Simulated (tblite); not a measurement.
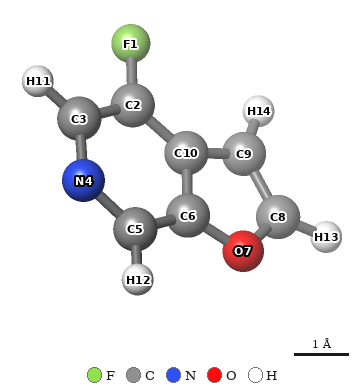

C$_{7}$H$_{4}$FNO, before the relaxation. A ball-and-stick model, seen at a tilt.

Theory: GFN2-xTB geometry optimisation, gas phase (tblite 0.8.0).

```xyz
14

F     1.0005    2.4362   -0.2182
C     0.9765    1.0859   -0.1138
C     2.1932    0.3983   -0.0589
N     2.1194   -0.9403    0.0424
C     0.9339   -1.6087    0.1280
C    -0.2658   -0.9176    0.0752
O    -1.5203   -1.2857    0.1207
C    -2.3309   -0.2623    0.0536
C    -1.5617    0.8645   -0.0536
C    -0.2491    0.4522   -0.0321
H     3.1373    0.9044   -0.1178
H     0.8967   -2.7017    0.2136
H    -3.4291   -0.3350    0.0786
H    -1.9014    1.9092   -0.1400
```

Question: Predict the outcome.

Answer: After 20 geometry steps the energy has fallen by 52.0 kJ/mol. The atom that moves furthest after the best rigid fit is H11 (0.11 Å). Largest moves by element: H 0.11 Å, F 0.11 Å, C 0.08 Å, O 0.05 Å, N 0.04 Å. Among the contacts that change: C9–C10 1.376 → 1.426 Å, N4–C5 1.364 → 1.315 Å, C6–O7 1.308 → 1.349 Å, C6–C10 1.374 → 1.414 Å. Among the angles between lasting bonds that change: O7–C8–H13 124.5° → 116.4°, C2–C3–N4 116.4° → 123.4°, N4–C3–H11 121.5° → 116.0°.

Final geometry:

```xyz
14

F     1.1033    2.4795   -0.2253
C     1.0019    1.1431   -0.1118
C     2.1313    0.3517   -0.0594
N     2.0921   -0.9734    0.0520
C     0.9372   -1.5984    0.1200
C    -0.2542   -0.8836    0.0756
O    -1.5264   -1.3299    0.1310
C    -2.3197   -0.2402    0.0503
C    -1.6182    0.9139   -0.0571
C    -0.2463    0.5250   -0.0430
H     3.1159    0.7933   -0.1092
H     0.9643   -2.6739    0.2101
H    -3.3776   -0.4164    0.0802
H    -2.0042    1.9088   -0.1356
```

The end point in the same view:

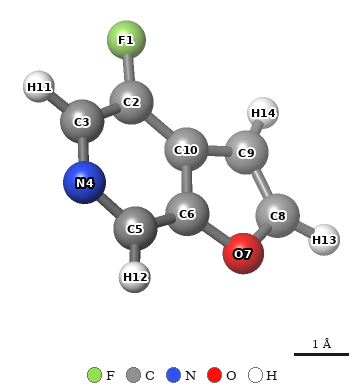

The GFN2-xTB geometry optimisation behind this (14 atoms in its input) needed 0.22 s of wall time on one thread of Intel Xeon Platinum 8259CL, with a peak memory of 0.18 GiB. The host was shared with other jobs, which can slow a run.
